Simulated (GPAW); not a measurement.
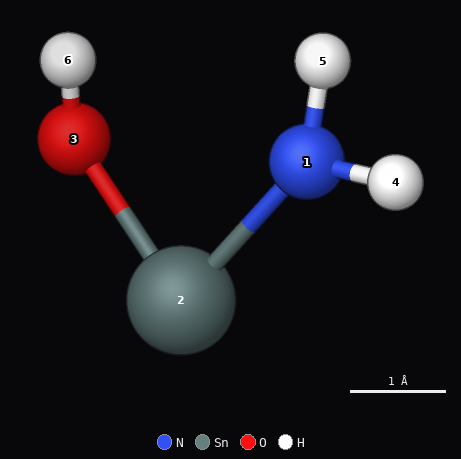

The structure as given in the input (ball-and-stick view, seen at a tilt; atoms are numbered from 1 in the order of the input). Sticks mark near contacts. Bond lengths as drawn: H–N 1.09 to 1.15 Å, H–O 0.89 Å, N–Sn 2.16 Å and O–Sn 2.11 Å.

## Property calculation of SnNH3O

- system: SnNH3O, SMILES [NH2][Sn][OH]
- method: RPBE/plane waves, RKS, dispersion D3(0), scalar-relativistic datasets + spin-orbit (GPAW 26.7.0)

The atoms were displaced at random from an optimised geometry.

**The program's output**
```
__  _  _
 | _ |_)|_||  |
 |__||  | ||/\| - 26.7.0

units:  Angstrom and eV
cores:  1
OpenMP: False

Versions:
  Python: 3.12.14
  ASE:    3.29.0
  Numpy:  2.5.5
  Scipy:  1.18.1
  Libxc:  7.0.0

        _gpaw.cpython-312-aarch64-linux-gnu.so

Input parameters:
  mode=PW(ecut=400.0),
  maxiter=100,
  symmetry=Symmetry(point_group=False, time_reversal=False),
  xc=XC(name='RPBE')

Diagonalizing LCAO Hamiltonian
Converting LCAO to pw mode
        .---------------------------.
       /|                           |
      / |                           |
     /  |                           |
    /   |                           |
   /    |                           |
  /     |                           |
 *      |                           |
 |      |             H             |
 |      |             O             |
 |      |                           |
 |      |        H                  |
 |      |        N  Sn              |
 |      |       H                   |
 |      |                           |
 |      .---------------------------.
 |     /                           /
 |    /                           /
 |   /                           /
 |  /                           /
 | /                           /
 |/                           /
 *---------------------------*

Atoms  # Å, Bohr magnetons
|   | symbol |        x |        y |        z |    initial magnetic moments |
|---|--------|----------|----------|----------|-----------------------------|
| 0 |      N | 5.142999 | 5.908908 | 5.456449 | ( 0.0000,  0.0000,  0.0000) |
| 1 |     Sn | 6.685791 | 4.500000 | 6.003424 | ( 0.0000,  0.0000,  0.0000) |
| 2 |      O | 7.007420 | 5.837228 | 7.604191 | ( 0.0000,  0.0000,  0.0000) |
| 3 |      H | 4.500000 | 5.884488 | 4.500000 | ( 0.0000,  0.0000,  0.0000) |
| 4 |      H | 4.661966 | 6.861810 | 5.695772 | ( 0.0000,  0.0000,  0.0000) |
| 5 |      H | 6.839298 | 6.698035 | 7.737303 | ( 0.0000,  0.0000,  0.0000) |

Unit cell  # Å
| periodic |         x |         y |         z |   lengths |    angles |
|----------|-----------|-----------|-----------|-----------|-----------|
|       no | 11.507420 |  0.000000 |  0.000000 | 11.507420 | 90.000000 |
|       no |  0.000000 | 11.361810 |  0.000000 | 11.361810 | 90.000000 |
|       no |  0.000000 |  0.000000 | 12.237303 | 12.237303 | 90.000000 |

Number of symmetries: 1
Symmetry operations  # r_c * U_cc + t_c -> r_c
|   | kind |            matrix            |
|---|------|------------------------------|
| 0 |  E   |  1, 0, 0,  0, 1, 0,  0, 0, 1 |

BZ-sampling:
  Number of BZ points: 1
  Number of IBZ points: 1

  Monkhorst-Pack size: [1, 1, 1]
  Monkhorst-Pack shift: [0, 0, 0]

K-points  # in reciprocal-cell coordinates
|   |                                coordinates |     weight |
|---|--------------------------------------------|------------|
| 0 | (  0.00000000,   0.00000000,   0.00000000) | 1.00000000 |

Plane wave coefficients: 14536
Cutoff: 400.0 eV

Spin-components: 1 (collinear spins)
Bands:           20
Projectors:      25
Spin-degeneracy: 2
Datatype:        float64

  Storage: CPU
  Wave functions: 4_651_520 bytes (4_651_520 per core)
  Projectors: 7_907_584 bytes (7_907_584 per core)

Parallelization:
  kpt:    1
  domain: 1
  band:   1

Density:
  Valence electrons: 28.0
  Components: 1
  Grid points: [54 54 60]
  Charge: 0.0  # |e|

Potential:
  Grid points: [54 54 60]

species:
  N:
    name:    Nitrogen
    Z:       7.0
    valence: 5
    core:    2
    charge:  0.0  # [|e|]
    file:    N.RPBE.gz
    compensation charges:
      type: gauss
      rc: 0.18  # [Å]
      lmax: 2
    cutoffs:
      filter: 1.11  # [Å]
      core: 0.96  # [Å]
    projectors
    | kind |    occ | energy [eV] | rcut [Å] |
    |------|--------|-------------|----------|
    |   2s |  2.000 |     -18.658 |    0.603 |
    |   2p |  3.000 |      -7.050 |    0.529 |
    |    s |        |       8.553 |    0.603 |
    |    p |        |      20.161 |    0.529 |
    |    d |        |       0.000 |    0.577 |

    Using partial waves for N as LCAO basis

  Sn:
    name:    Tin
    Z:       50.0
    valence: 14
    core:    36
    charge:  0.0  # [|e|]
    file:    Sn.RPBE.gz
    compensation charges:
      type: gauss
      rc: 0.38  # [Å]
      lmax: 2
    cutoffs:
      filter: 2.23  # [Å]
      core: 2.35  # [Å]
    projectors
    | kind |    occ | energy [eV] | rcut [Å] |
    |------|--------|-------------|----------|
    |   5s |  2.000 |     -10.465 |    1.201 |
    |   5p |  2.000 |      -3.644 |    1.270 |
    |   4d | 10.000 |     -25.852 |    1.185 |
    |    s |        |      16.747 |    1.201 |
    |    p |        |      23.567 |    1.270 |
    |    d |        |       1.359 |    1.185 |

    Using partial waves for Sn as LCAO basis

  O:
    name:    Oxygen
    Z:       8.0
    valence: 6
    core:    2
    charge:  0.0  # [|e|]
    file:    O.RPBE.gz
    compensation charges:
      type: gauss
      rc: 0.21  # [Å]
      lmax: 2
    cutoffs:
      filter: 1.17  # [Å]
      core: 0.83  # [Å]
    projectors
    | kind |    occ | energy [eV] | rcut [Å] |
    |------|--------|-------------|----------|
    |   2s |  2.000 |     -24.041 |    0.688 |
    |   2p |  4.000 |      -8.984 |    0.598 |
    |    s |        |       3.170 |    0.688 |
    |    p |        |      18.228 |    0.598 |
    |    d |        |       0.000 |    0.619 |

    Using partial waves for O as LCAO basis

  H:
    name:    Hydrogen
    Z:       1.0
    valence: 1
    core:    0
    charge:  0.0  # [|e|]
    file:    H.RPBE.gz
    compensation charges:
      type: gauss
      rc: 0.15  # [Å]
      lmax: 2
    cutoffs:
      filter: 0.85  # [Å]
      core: 0.53  # [Å]
    projectors
    | kind |    occ | energy [eV] | rcut [Å] |
    |------|--------|-------------|----------|
    |   1s |  1.000 |      -6.572 |    0.476 |
    |    s |        |      20.639 |    0.476 |
    |    p |        |       0.000 |    0.476 |

    Using partial waves for H as LCAO basis

Reference energy: -171584.250797  # eV

eigensolver:
  PPCG
  Converge bands: occupied
  niter=2

density mixing:
  MSR1-Mixer
  Pratt-step length: 0.05
  Maximum mixing coefficient: 0.75
  Old densities: 10
  SVD Regularization: 0.005
  Good broyden scale: 1.0
  Trust region scale: 1.0
  Backstep threshold: 4.0
  History deletion threshold: 6.0
  Fourier metric: weight=20.0, sigma=0.015

occupation numbers:
  # Zero width

poisson solver:
  ecut: 3200.0  # eV

xc functional:
  name: RPBE with 2 nearest neighbor stencil

Initialization done in: 1.108 s

convergence criteria:
- Maximum [total energy] change in last 3 cyles: 0.0005 eV / valence electron
- Maximum integral of absolute [dens]ity change: 0.0001 electrons / valence electron
- Maximum integral of absolute [eigenst]ate change: 4e-08 eV^2 / valence electron
maximum number of iterations: 100

SCF iterations
|iter     |     time |      energy | eigst |  dens |
|---------|----------|-------------|-------|-------|
|iter:   1| 00:00:01 |  -28.617790 | +0.19 |       |
|iter:   2| 00:00:02 |  -27.444781 | -0.99 | -0.80 |
|iter:   3| 00:00:03 |  -24.206429 | -0.18 | -0.85 |
|iter:   4| 00:00:04 |  -24.135603 | -1.55 | -1.34 |
|iter:   5| 00:00:05 |  -24.126343 | -1.96 | -1.59 |
|iter:   6| 00:00:07 |  -24.112508 | -2.65 | -2.06 |
|iter:   7| 00:00:08 |  -24.111968 | -3.60 | -2.47 |
|iter:   8| 00:00:09 |  -24.112029c| -4.53 | -2.78 |
|iter:   9| 00:00:10 |  -24.112041c| -5.60 | -3.41 |
|iter:  10| 00:00:11 |  -24.112042c| -6.61 | -3.95 |
|iter:  11| 00:00:12 |  -24.112042c| -7.02 | -4.27c|
|iter:  12| 00:00:13 |  -24.112042c| -7.55c| -4.94c|

Converged in 12 steps
SCF loop duration: 11.832 s (0.986 s/step)
Energy contributions relative to reference atoms: (reference = -171584.250797)

Energy contributions:
  Kinetic:           7.105932
  Coulomb:          -8.307261
  Zero:             -0.116348
  External:          0.000000
  Xc:              -22.794364
  Entropy:           0.000000
  Spinorbit:         0.000000
  ----------------------------
  Free energy:     -24.112042
  Extrapolated:    -24.112042

dipole moment: (-0.056706, -0.201016, -0.431122)  # |e|*Ang

Fermi level: -3.747
Eigenvalues  # (at kpt = [0.000, 0.000, 0.000])
| band index |      eig [eV] | occ [0-2] |
|------------|---------------|-----------|
|          0 |       -25.768 |     2.000 |
|        ... |               |           |
|          6 |       -19.391 |     2.000 |
|          7 |       -12.005 |     2.000 |
|          8 |        -9.880 |     2.000 |
|          9 |        -9.043 |     2.000 |
|         10 |        -7.230 |     2.000 |
|         11 |        -6.173 |     2.000 |
|         12 |        -5.887 |     2.000 |
|         13 |        -5.075 |     2.000 |
|         14 |        -2.420 |     0.000 |
|         15 |        -1.461 |     0.000 |
|         16 |        -0.717 |     0.000 |
|         17 |        -0.227 |     0.000 |
|         18 |         0.574 |     0.000 |
|         19 |         0.716 |     0.000 |

Gap: 2.655 eV
Transition (v -> c):
  (s=0, k=0, n=13, [0.00, 0.00, 0.00]) -> (s=0, k=0, n=14, [0.00, 0.00, 0.00])
No difference between direct/indirect transitions
vacuum-level: 0.313  # V
Energy                  -24.19453 eV

Forces  # eV/Ang
|        x |        y |        z |
|----------|----------|----------|
| -3.02897 |  1.10536 | -3.16922 |  # N    0
| -1.08221 |  2.73095 |  1.03165 |  # Sn   1
|  1.90996 | -7.10206 | -1.09692 |  # O    2
|  2.04755 | -0.95240 |  2.07187 |  # H    3
|  1.59275 | -1.41038 |  0.79992 |  # H    4
| -1.41953 |  5.68051 |  0.33484 |  # H    5

Force computation time: 0.480  # s
Forces (eV/Ang)
N    -3.0107    1.1124   -3.1427
Sn   -1.0678    2.6933    1.0187
O     1.8916   -7.0926   -1.1101
H     2.0371   -0.9505    2.0595
H     1.6006   -1.4051    0.8137
H    -1.4312    5.6946    0.3330
Levels with spin-orbit coupling (eV):
[-26.326 -26.326 -26.18  -26.18  -25.308 -25.308 -25.21  -25.21  -25.092
 -25.092 -23.185 -23.185 -19.391 -19.391 -12.006 -12.006  -9.881  -9.881
  -9.043  -9.043  -7.234  -7.234  -6.174  -6.174  -5.886  -5.886  -5.074
  -5.074  -2.435  -2.435  -1.449  -1.449  -0.711  -0.711  -0.226  -0.226
   0.575   0.575   0.716   0.716]
```

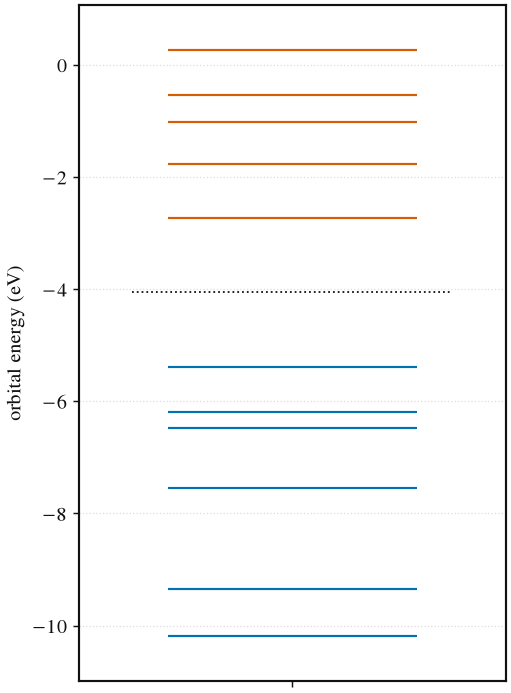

Orbital energies near the frontier; the dotted line parts filled from empty levels, and levels within 0.02 eV of each other stand side by side. Highest filled −5.39 eV, lowest empty −2.73 eV, 2.66 eV apart.

This output came from the following input.

**The input (sp.py)**
```python
import numpy as np
from ase import Atoms
from ase.calculators.mixing import SumCalculator
from ase.units import Bohr
from dftd3.ase import DFTD3
from gpaw import GPAW, PW
from gpaw.spinorbit import soc_eigenstates

positions_bohr = np.array(
              [[ -1.402642,   0.008795,  -1.346929],
               [  1.512813,  -2.653655,  -0.313296],
               [  2.120603,  -0.126661,   2.711715],
               [ -2.617734,  -0.037352,  -3.154355],
               [ -2.311662,   1.809520,  -0.894674],
               [  1.802899,   1.500029,   2.963261]])
atoms = Atoms(['N', 'Sn', 'O', 'H', 'H', 'H'], positions=positions_bohr * Bohr)
atoms.center(vacuum=4.5)

calc = GPAW(mode=PW(400), xc='RPBE', maxiter=100, symmetry='off', txt='-')
atoms.calc = SumCalculator([DFTD3(method='RPBE', damping='d3zero'), calc])

energy = atoms.get_potential_energy()
print(f'Energy                  {energy:.5f} eV')
forces = atoms.get_forces()
print('Forces (eV/Ang)')
for symbol, f in zip(atoms.symbols, forces):
    print(f'{symbol:2} {f[0]:9.4f} {f[1]:9.4f} {f[2]:9.4f}')

soc = soc_eigenstates(calc)
soc_levels = soc.eigenvalues()[0]
print('Levels with spin-orbit coupling (eV):')
print(soc_levels.round(3))
```

Command:
```bash
python sp.py > sp.log
```

**Key numbers**

```tsv
quantity	value
outcome	converged
energy relative to the program's reference atoms	−24.1945 eV
dispersion energy	−0.003031 hartree
largest force	7.424 eV/Å
HOMO	−5.39 eV
LUMO	−2.73 eV
dipole moment	2.30 D
hardware	1 thread of Arm Neoverse V1, 24 GiB of memory available, shared host
wall time	14 s
peak memory	0.44 GiB
```
